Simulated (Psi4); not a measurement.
# Run report: CHClFNOSi (charge +1), single-point calculation

System: CHClFNOSi, charge +1, multiplicity 2.
Method: B3LYP/def2-SVPD, UKS (Psi4 1.11).

The geometry was optimised with B3LYP/def2-SVPD.

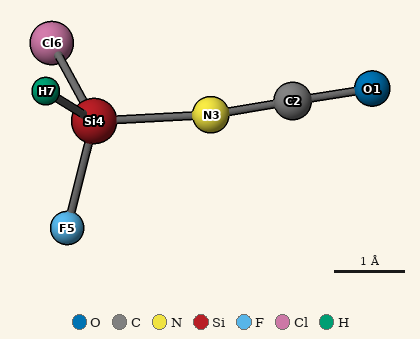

**Figure 1.** The input geometry (ball-and-stick view, seen at an oblique angle; atoms are numbered from 1 in the order of the input).

**Input (job.in)**
```
memory 1600 mb

molecule {
  1 2
  O      0.853906    -2.520476     1.590643
  C      0.536413    -1.633434     0.902004
  N      0.207357    -0.737811     0.168536
  Si    -0.281464     0.713059    -0.569967
  F      0.953240     1.257632    -1.474962
  Cl    -0.695923     2.148192     0.853602
  H     -1.446182     0.508244    -1.439184
  symmetry c1
}

set globals {
  basis def2-SVPD
  reference uks
}

E, wfn = energy("b3lyp", return_wfn=True)
```

Machine: 1 thread of Intel Xeon @ 2.50GHz (Skylake/Cascade Lake), 160 GiB of memory available, shared host.

Launch command:
```bash
psi4 -n 1 job.in job.out
```

**Output**
```
Psi4 1.11 release

   => Loading Basis Set <=

    Name: DEF2-SVPD
    Role: ORBITAL
    Keyword: BASIS

         ---------------------------------------------------------
                                   SCF
                              UKS Reference
                        1 Threads,   1525 MiB Core
         ---------------------------------------------------------

  ==> Geometry <==

    Molecular point group: c1
    Full point group: C1

    Geometry (in Angstrom), charge = 1, multiplicity = 2:

       Center              X                  Y                   Z               Mass
    ------------   -----------------  -----------------  -----------------  -----------------
         O            0.794352913882    -2.914446410064     1.406109513796    15.994914619570
         C            0.476859913882    -2.027404410064     0.717470513796    12.000000000000
         N            0.147803913882    -1.131781410064    -0.015997486204    14.003074004430
         SI          -0.341017086118     0.319088589936    -0.754500486204    27.976926534650
         F            0.893686913882     0.863661589936    -1.659495486204    18.998403162730
         CL          -0.755476086118     1.754221589936     0.669068513796    34.968852682000
         H           -1.505735086118     0.114273589936    -1.623717486204     1.007825032230

  Running in c1 symmetry.

  Rotational constants: A =      0.12582  B =      0.04342  C =      0.03443 [cm^-1]
  Rotational constants: A =   3771.96545  B =   1301.66085  C =   1032.20840 [MHz]
  Nuclear repulsion =  331.735132962123657

  Charge       = 1
  Multiplicity = 2
  Electrons    = 61
  Nalpha       = 31
  Nbeta        = 30

  ==> Algorithm <==

  SCF Algorithm Type is DF.
  DIIS enabled.
  MOM disabled.
  Fractional occupation disabled.
  Guess Type is SAD.
  Energy threshold   = 1.00e-06
  Density threshold  = 1.00e-06
  Integral threshold = 1.00e-12

  ==> Primary Basis <==

  Basis Set: DEF2-SVPD
    Blend: DEF2-SVPD
    Number of shells: 59
    Number of basis functions: 145
    Number of Cartesian functions: 157
    Spherical Harmonics?: true
    Max angular momentum: 2

  ==> DFT Potential <==

   => LibXC <=

    Version 7.1.2

   => Composite Functional: B3LYP <=

    B3LYP Hyb-GGA Exchange-Correlation Functional

    Deriv               =              1
    GGA                 =           TRUE
    Meta                =          FALSE

    Exchange Hybrid     =           TRUE
    MP2 Hybrid          =          FALSE

   => Exchange Functionals <=

    0.0800   Slater exchange
    0.7200         Becke 88

   => Exact (HF) Exchange <=

    0.2000               HF

   => Correlation Functionals <=

    0.1900   Vosko, Wilk & Nusair (VWN5_RPA)
    0.8100   Lee, Yang & Parr

   => LibXC Density Thresholds  <==

    XC_HYB_GGA_XC_B3LYP:  1.00E-15

   => Molecular Quadrature <=

    Radial Scheme          =       TREUTLER
    Pruning Scheme         =           NONE
    Nuclear Scheme         =       TREUTLER

    Blocking Scheme        =         OCTREE
    BS radius alpha        =              1
    Pruning alpha          =              1
    Radial Points          =             75
    Spherical Points       =            302
    Total Points           =         152017
    Total Blocks           =           1209
    Max Points             =            256
    Max Functions          =            141
    Weights Tolerance      =       1.00E-15

   => Loading Basis Set <=

    Name: (DEF2-SVPD AUX)
    Role: JKFIT
    Keyword: DF_BASIS_SCF

  ==> Integral Setup <==

  DFHelper Memory: AOs need 0.094 GiB; user supplied 0.611 GiB.
  SCF_SUBTYPE=INCORE selected. In-core MEM_DF algorithm will be used.
  Using in-core AOs.

  ==> MemDFJK: Density-Fitted J/K Matrices <==

    J tasked:                   Yes
    K tasked:                   Yes
    wK tasked:                   No
    Memory [MiB]:               625
    Algorithm:                 Core
    Schwarz Cutoff:           1E-12
    Mask sparsity (%):       3.8716
    Fitting Condition:        1E-10

   => Auxiliary Basis Set <=

  Basis Set: (DEF2-SVPD AUX)
    Blend: DEF2-UNIVERSAL-JKFIT
    Number of shells: 182
    Number of basis functions: 580
    Number of Cartesian functions: 698
    Spherical Harmonics?: true
    Max angular momentum: 4

  Cached 100.0% of DFT collocation blocks in 0.507 [GiB].

  Minimum eigenvalue in the overlap matrix is 7.7257477910E-05.
  Reciprocal condition number of the overlap matrix is 9.6077052125E-06.
    Using symmetric orthogonalization.

  ==> Pre-Iterations <==

  SCF Guess: Superposition of Atomic Densities via on-the-fly atomic UHF (no occupation information).

   -------------------------
    Irrep   Nso     Nmo
   -------------------------
     A        145     145
   -------------------------
    Total     145     145
   -------------------------

  ==> Iterations <==

                           Total Energy        Delta E     RMS |[F,P]|

   @DF-UKS iter SAD: -1017.55646050862481   -1.01756e+03   0.00000e+00
   @DF-UKS iter   1: -1017.25439114786684    3.02069e-01   5.72593e-03 DIIS/ADIIS
   @DF-UKS iter   2: -1016.12615137972227    1.12824e+00   1.18867e-02 DIIS/ADIIS
   @DF-UKS iter   3: -1017.52033834882593   -1.39419e+00   1.85068e-03 DIIS/ADIIS
   @DF-UKS iter   4: -1017.44470823077029    7.56301e-02   3.08780e-03 DIIS/ADIIS
   @DF-UKS iter   5: -1017.56349030468630   -1.18782e-01   5.45008e-04 DIIS/ADIIS
   @DF-UKS iter   6: -1017.55905934552220    4.43096e-03   7.75659e-04 DIIS/ADIIS
   @DF-UKS iter   7: -1017.56645102947050   -7.39168e-03   2.97056e-04 DIIS/ADIIS
   @DF-UKS iter   8: -1017.56633079883204    1.20231e-04   3.20636e-04 DIIS/ADIIS
   @DF-UKS iter   9: -1017.56812234473136   -1.79155e-03   1.21970e-04 DIIS/ADIIS
   @DF-UKS iter  10: -1017.56863973369923   -5.17389e-04   6.44755e-05 DIIS
   @DF-UKS iter  11: -1017.56915757466447   -5.17841e-04   4.16216e-05 DIIS
   @DF-UKS iter  12: -1017.56957225244025   -4.14678e-04   3.90415e-05 DIIS
   @DF-UKS iter  13: -1017.57006719837943   -4.94946e-04   4.62938e-05 DIIS
   @DF-UKS iter  14: -1017.57046458058312   -3.97382e-04   2.96218e-05 DIIS
   @DF-UKS iter  15: -1017.57029044433386    1.74136e-04   9.82764e-05 DIIS
   @DF-UKS iter  16: -1017.57097074180103   -6.80297e-04   8.47256e-05 DIIS
   @DF-UKS iter  17: -1017.57093003181012    4.07100e-05   7.55508e-05 DIIS
   @DF-UKS iter  18: -1017.57100336027679   -7.33285e-05   8.60958e-05 DIIS
   @DF-UKS iter  19: -1017.57106771471160   -6.43544e-05   5.84365e-05 DIIS
   @DF-UKS iter  20: -1017.57117642538537   -1.08711e-04   6.07033e-05 DIIS
   @DF-UKS iter  21: -1017.57150251704297   -3.26092e-04   3.41153e-05 DIIS
   @DF-UKS iter  22: -1017.57169868520350   -1.96168e-04   1.64912e-05 DIIS
   @DF-UKS iter  23: -1017.57177372155809   -7.50364e-05   2.63165e-05 DIIS
   @DF-UKS iter  24: -1017.57198675422296   -2.13033e-04   1.03070e-04 DIIS/ADIIS
   @DF-UKS iter  25: -1017.57212127844707   -1.34524e-04   7.10972e-05 DIIS
   @DF-UKS iter  26: -1017.57206825179173    5.30267e-05   1.01265e-04 DIIS/ADIIS
   @DF-UKS iter  27: -1017.57217328844001   -1.05037e-04   4.55402e-05 DIIS
   @DF-UKS iter  28: -1017.57206426198161    1.09026e-04   5.03857e-05 DIIS
   @DF-UKS iter  29: -1017.57229510986497   -2.30848e-04   3.52370e-05 DIIS
   @DF-UKS iter  30: -1017.57228375425461    1.13556e-05   7.47362e-05 DIIS
   @DF-UKS iter  31: -1017.57236896289135   -8.52086e-05   3.93861e-05 DIIS
   @DF-UKS iter  32: -1017.57240036455698   -3.14017e-05   3.47372e-05 DIIS
   @DF-UKS iter  33: -1017.57245122151869   -5.08570e-05   6.25105e-06 DIIS
   @DF-UKS iter  34: -1017.57246273811893   -1.15166e-05   5.42818e-06 DIIS
   @DF-UKS iter  35: -1017.57246366376751   -9.25649e-07   4.39891e-06 DIIS
   @DF-UKS iter  36: -1017.57246698284291   -3.31908e-06   5.63367e-06 DIIS
   @DF-UKS iter  37: -1017.57246350733158    3.47551e-06   1.48401e-05 DIIS
   @DF-UKS iter  38: -1017.57246830205099   -4.79472e-06   1.00844e-06 DIIS
   @DF-UKS iter  39: -1017.57246837802086   -7.59699e-08   6.18187e-07 DIIS
  Energy and wave function converged.

  ==> Post-Iterations <==

   Electrons on quadrature grid:
      Nalpha   =   30.9999955398 ; deviation = -4.460e-06
      Nbeta    =   29.9999954634 ; deviation = -4.537e-06
      Ntotal   =   60.9999910032 ; deviation = -8.997e-06

   @Spin Contamination Metric:   1.234277249E-02
   @S^2 Expected:                7.500000000E-01
   @S^2 Observed:                7.623427725E-01
   @S   Expected:                5.000000000E-01
   @S   Observed:                5.000000000E-01

    Orbital Energies [Eh]
    ---------------------

    Alpha Occupied:

       1A   -101.787903     2A    -66.461709     3A    -24.898789
       4A    -19.490536     5A    -14.658376     6A    -10.613159
       7A     -9.737542     8A     -7.506385     9A     -7.500696
      10A     -7.495281    11A     -5.612173    12A     -3.976535
      13A     -3.975898    14A     -3.971849    15A     -1.384844
      16A     -1.374692    17A     -1.232294    18A     -1.095286
      19A     -0.905218    20A     -0.775613    21A     -0.758759
      22A     -0.743003    23A     -0.734677    24A     -0.683803
      25A     -0.667082    26A     -0.639100    27A     -0.629757
      28A     -0.605570    29A     -0.598715    30A     -0.585163
      31A     -0.569669

    Alpha Virtual:

      32A     -0.258600    33A     -0.241894    34A     -0.192021
      35A     -0.173082    36A     -0.157683    37A     -0.145778
      38A     -0.117692    39A     -0.091547    40A     -0.083971
      41A     -0.074940    42A     -0.062008    43A     -0.058891
      44A     -0.046711    45A     -0.043447    46A     -0.030662
      47A     -0.017501    48A     -0.012680    49A     -0.005620
      50A     -0.001741    51A      0.023743    52A      0.030202
      53A      0.037004    54A      0.062504    55A      0.071419
      56A      0.079736    57A      0.083186    58A      0.098478
      59A      0.119581    60A      0.126253    61A      0.143585
      62A      0.147343    63A      0.155859    64A      0.163201
      65A      0.172233    66A      0.197604    67A      0.218302
      68A      0.230786    69A      0.258150    70A      0.279683
      71A      0.298648    72A      0.310000    73A      0.320899
      74A      0.328691    75A      0.337053    76A      0.339582
      77A      0.373926    78A      0.376200    79A      0.392216
      80A      0.410247    81A      0.413929    82A      0.422325
      83A      0.432700    84A      0.443669    85A      0.450610
      86A      0.460043    87A      0.501261    88A      0.539895
      89A      0.559157    90A      0.581146    91A      0.593010
      92A      0.622994    93A      0.657756    94A      0.663808
      95A      0.718631    96A      0.720008    97A      0.738592
      98A      0.741406    99A      0.758709   100A      0.765561
     101A      0.783773   102A      0.809754   103A      0.830081
     104A      0.842522   105A      0.893078   106A      0.944702
     107A      0.952017   108A      0.992615   109A      1.020643
     110A      1.055322   111A      1.074113   112A      1.208854
     113A      1.226356   114A      1.284288   115A      1.295166
     116A      1.346738   117A      1.352901   118A      1.385305
     119A      1.478757   120A      1.501606   121A      1.515304
     122A      1.563848   123A      1.602484   124A      1.625909
     125A      1.639836   126A      1.665785   127A      1.714259
     128A      1.904436   129A      2.006586   130A      2.115333
     131A      2.126759   132A      2.321315   133A      2.338689
     134A      2.551191   135A      2.552056   136A      2.597469
     137A      3.142617   138A      3.147294   139A      3.167497
     140A      3.180137   141A      3.187489   142A      3.200013
     143A      3.213572   144A      3.352686   145A      3.725137

    Beta Occupied:

       1A   -101.785025     2A    -66.461869     3A    -24.898223
       4A    -19.482381     5A    -14.649248     6A    -10.615493
       7A     -9.734868     8A     -7.500598     9A     -7.495820
      10A     -7.493625    11A     -5.612377    12A     -3.976800
      13A     -3.976190    14A     -3.972020    15A     -1.373480
      16A     -1.369929    17A     -1.211259    18A     -1.076865
      19A     -0.897726    20A     -0.765644    21A     -0.738862
      22A     -0.731235    23A     -0.723832    24A     -0.676590
      25A     -0.664208    26A     -0.631455    27A     -0.604064
      28A     -0.581429    29A     -0.568630    30A     -0.562389

    Beta Virtual:

      31A     -0.507949    32A     -0.246096    33A     -0.241371
      34A     -0.187217    35A     -0.168083    36A     -0.151352
      37A     -0.142932    38A     -0.115057    39A     -0.087600
      40A     -0.082812    41A     -0.074153    42A     -0.059288
      43A     -0.057467    44A     -0.043268    45A     -0.040804
      46A     -0.029057    47A     -0.013766    48A     -0.010809
      49A     -0.003471    50A     -0.000220    51A      0.026806
      52A      0.031244    53A      0.039808    54A      0.063603
      55A      0.073449    56A      0.080898    57A      0.085287
      58A      0.100732    59A      0.120462    60A      0.127591
      61A      0.145736    62A      0.148586    63A      0.158283
      64A      0.166426    65A      0.173671    66A      0.199188
      67A      0.219670    68A      0.233207    69A      0.259782
      70A      0.283527    71A      0.303236    72A      0.312499
      73A      0.322318    74A      0.330723    75A      0.338824
      76A      0.343538    77A      0.375264    78A      0.379240
      79A      0.392690    80A      0.411319    81A      0.414547
      82A      0.425563    83A      0.434808    84A      0.446442
      85A      0.452448    86A      0.460962    87A      0.503325
      88A      0.541918    89A      0.560579    90A      0.582955
      91A      0.597048    92A      0.625260    93A      0.663433
      94A      0.666766    95A      0.721677    96A      0.723919
      97A      0.750069    98A      0.755635    99A      0.759957
     100A      0.772720   101A      0.790238   102A      0.813250
     103A      0.838253   104A      0.843737   105A      0.899717
     106A      0.950966   107A      0.960132   108A      1.001182
     109A      1.043433   110A      1.062310   111A      1.079678
     112A      1.212905   113A      1.231468   114A      1.288627
     115A      1.306562   116A      1.349252   117A      1.361156
     118A      1.389129   119A      1.480489   120A      1.495618
     121A      1.513501   122A      1.567143   123A      1.603188
     124A      1.627412   125A      1.645175   126A      1.666790
     127A      1.721499   128A      1.905104   129A      2.007507
     130A      2.146255   131A      2.159077   132A      2.342238
     133A      2.348605   134A      2.574729   135A      2.576562
     136A      2.606106   137A      3.145338   138A      3.149179
     139A      3.172575   140A      3.186520   141A      3.192016
     142A      3.202474   143A      3.224445   144A      3.354200
     145A      3.730961

    Final Occupation by Irrep:
              A
    DOCC [    30 ]
    SOCC [     1 ]
    NA   [    31 ]
    NB   [    30 ]

  @DF-UKS Final Energy: -1017.57246837802086

   => Energetics <=

    Nuclear Repulsion Energy =            331.7351329621236573
    One-Electron Energy =               -2049.7092748257309722
    Two-Electron Energy =                 765.3938855812840529
    DFT Exchange-Correlation Energy =     -64.9922120956976812
    Empirical Dispersion Energy =           0.0000000000000000
    VV10 Nonlocal Energy =                  0.0000000000000000
    Total Energy =                      -1017.5724683780208579

  UHF NO Occupations:
  HONO-2 :   29  A 1.9982962
  HONO-1 :   30  A 1.9962162
  HONO-0 :   31  A 1.0000000
  LUNO+0 :   32  A 0.0037838
  LUNO+1 :   33  A 0.0017038
  LUNO+2 :   34  A 0.0001819
  LUNO+3 :   35  A 0.0001656

Computation Completed

Properties will be evaluated at   0.000000,   0.000000,   0.000000 [a0]

Properties computed using the SCF density matrix

 Multipole Moments:

 ------------------------------------------------------------------------------------
     Multipole            Electronic (a.u.)      Nuclear  (a.u.)        Total (a.u.)
 ------------------------------------------------------------------------------------

 L = 1.  Multiply by 2.5417464519 to convert [e a0] to [Debye]
 Dipole X            :          0.9335565           -1.5671033           -0.6335467
 Dipole Y            :          1.5628378           -2.3172434           -0.7544056
 Dipole Z            :          1.0002509           -0.5788272            0.4214237
 Magnitude           :                                                    1.0714977

 ------------------------------------------------------------------------------------

	total time  =         51 seconds =       0.85 minutes

    Psi4 run time: 0:00:51.33
```

**Summary**

```json
{"quantity": "outcome", "value": "converged"}
{"quantity": "total energy", "value": "−1017.572468 hartree"}
{"quantity": "basis functions", "value": "145"}
{"quantity": "⟨S²⟩", "value": "0.762"}
{"quantity": "wall time", "value": "53 s"}
{"quantity": "peak memory", "value": "0.83 GiB"}
```
